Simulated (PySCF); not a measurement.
# Excited-state calculation, with input and output: C4H4N2O3

- system: C4H4N2O3
- method: TDDFT PBE0/def2-SVPD, vertical, gas phase, core orbitals frozen in the response (PySCF 2.14.0)

The geometry comes from this level: GFN2-xTB.

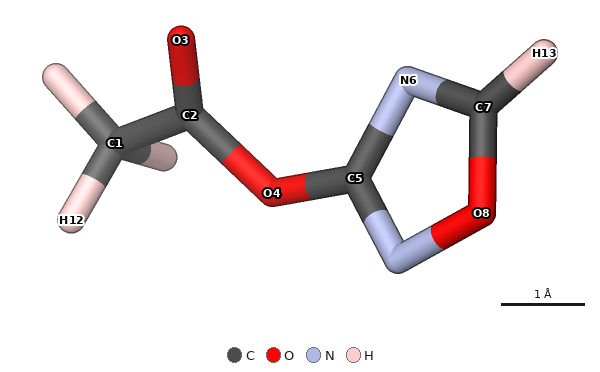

The structure (stick view, seen at a tilt; atoms are numbered from 1 in the order of the input).

**The input**
```
{"job": {"kind": "uv", "xc": "PBE0", "basis": "def2-SVPD", "nstates": 6, "ntriplets": 2}, "charge": 0, "multiplicity": 1}
C     -2.479259    -0.627601     0.552153
C     -1.286622    -0.020740    -0.117794
O     -1.252120     0.531568    -1.171406
O     -0.189463    -0.153019     0.706424
C      1.017029     0.196867     0.257822
N      1.486175    -0.086732    -0.991563
C      2.688611     0.381979    -0.944745
O      2.992236     0.920075     0.230500
N      1.895301     0.800150     1.015048
H     -2.242547    -1.634569     0.885396
H     -3.316945    -0.639821    -0.138122
H     -2.733986    -0.034732     1.428266
H      3.417203     0.367060    -1.729706
```

The first line tells a small driver script what to run in PySCF; the rest is the geometry in Å.

Machine: 1 CPU thread, shared host.

Command:
```bash
OMP_NUM_THREADS=1 python <driver script> task.json out
```

**What the program printed**
```
coarse grid: 12208 points
cycle   1  E = -488.8322656424  dE =  2.007e+00  |g| = 9.538e-01  |ddm| = 5.480e+00
cycle   2  E = -488.4230553790  dE =  4.092e-01  |g| = 1.749e+00  |ddm| = 3.182e+00
cycle   3  E = -488.9984858885  dE = -5.754e-01  |g| = 2.972e-01  |ddm| = 2.172e+00
cycle   4  E = -489.0142833671  dE = -1.580e-02  |g| = 8.982e-02  |ddm| = 3.913e-01
cycle   5  E = -489.0156496860  dE = -1.366e-03  |g| = 2.284e-02  |ddm| = 9.683e-02
cycle   6  E = -489.0157505660  dE = -1.009e-04  |g| = 7.972e-03  |ddm| = 3.722e-02
cycle   7  E = -489.0157631089  dE = -1.254e-05  |g| = 3.341e-03  |ddm| = 1.273e-02
cycle   8  E = -489.0157652906  dE = -2.182e-06  |g| = 8.525e-04  |ddm| = 4.413e-03
final grid: 121928 points
cycle   9  E = -489.0953529621  dE = -1.153e-05  |g| = 1.529e-02  |ddm| = 9.252e-02
cycle  10  E = -489.0952660319  dE =  8.693e-05  |g| = 2.645e-02  |ddm| = 4.093e-02
cycle  11  E = -489.0953954169  dE = -1.294e-04  |g| = 2.896e-03  |ddm| = 2.723e-02
cycle  12  E = -489.0953971382  dE = -1.721e-06  |g| = 4.046e-04  |ddm| = 3.416e-03
cycle  13  E = -489.0953971696  dE = -3.143e-08  |g| = 1.504e-04  |ddm| = 6.391e-04
cycle  14  E = -489.0953971735  dE = -3.933e-09  |g| = 6.674e-05  |ddm| = 2.313e-04
cycle  15  E = -489.0953971745  dE = -9.928e-10  |g| = 1.846e-05  |ddm| = 9.565e-05
```

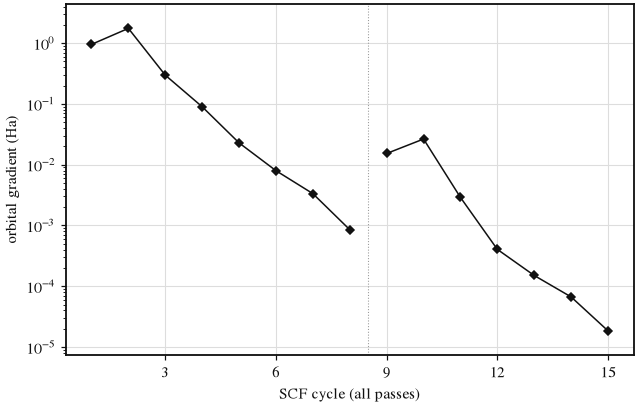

Convergence of the self-consistent field: orbital gradient against the SCF cycle. The dotted line marks the change from a coarse to the final integration grid. The first 8 cycles use a coarse grid, the final grid takes over at cycle 9, and the field converges after 15 cycles in all.

```
converged SCF energy = -489.0953971745

Static polarisability (au): isotropic 67.244, principal 47.951 65.033 88.747

Singlet excitations
state   eV       nm        f      main configurations
  1   5.6816    218.2   0.00256   H->L+1 0.29, H-1->L+1 0.21, H-1->L 0.20
  2   6.0323    205.5   0.00689   H-2->L 0.40, H-1->L 0.38, H-1->L+1 0.11
  3   6.6193    187.3   0.05065   H->L 0.69, H->L+1 0.10
  4   6.8726    180.4   0.04978   H-1->L+1 0.53, H->L+1 0.37
  5   6.9285    178.9   0.06043   H-2->L 0.46, H-1->L 0.32, H->L+1 0.10
  6   7.2183    171.8   0.00011   H-4->L 0.67, H-2->L+1 0.19

Triplet excitations (Tamm-Dancoff, eV): 4.5338 5.1450
```

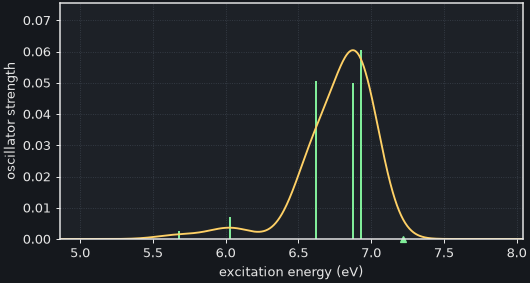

Computed excitations as sticks (degenerate states added up, dark ones marked on the axis), with a Gaussian envelope of 0.35 eV full width at half maximum, scaled to the tallest. Of the 6 states the lowest lies at 5.68 eV (f = 0.003); the strongest line is at 6.93 eV, or 179 nm (f = 0.060).

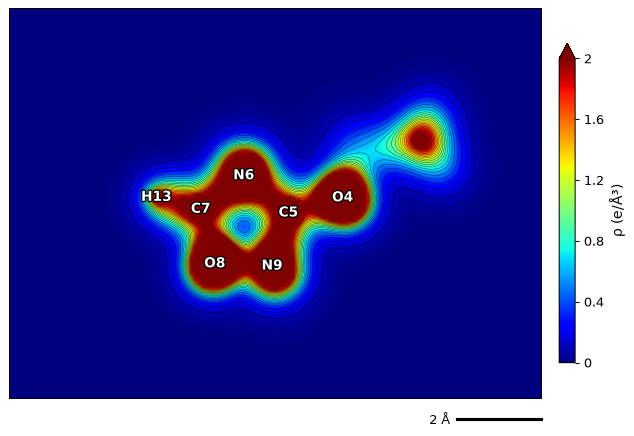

Electron density on the plane of atoms N6, C5 and N9. Atoms in the plane: O, C, N and H. N–O (1.35 Å): ρ is about 2.5 e/Å³ halfway. C–H (1.07 Å): ρ is about 2.1 e/Å³ halfway. C–O (1.33 Å): ρ at the midpoint is about 2.6 e/Å³.

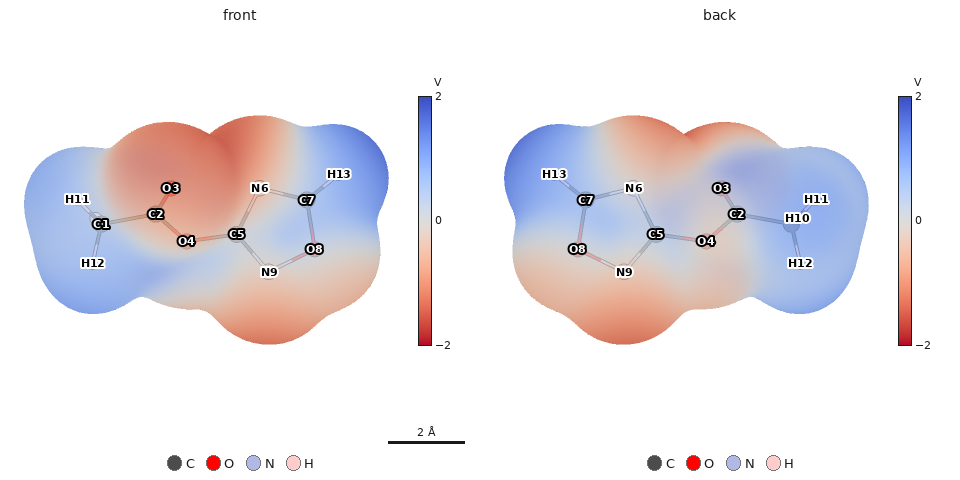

The molecular electrostatic potential painted on the density surface at 0.001 e/bohr³, seen at a tilt and from behind; the colour scale runs from red (negative) to blue (positive). A positive charge is drawn to the negative regions and a negative charge to the positive ones. Its dipole moment is 1.44 D.

**Summary**

| quantity | value |
| --- | --- |
| outcome | converged |
| total energy | −489.095397 hartree |
| HOMO | −8.42 eV |
| LUMO | −1.09 eV |
| dipole moment | 1.44 D |
| mean polarisability | 67.24 a.u. |
| lowest singlet excitation | 5.68 eV |
| wall time | 45 s |
| peak memory | 0.87 GiB |

Hardware used: one thread of Intel Xeon Platinum 8488C. The machine was shared with other jobs.
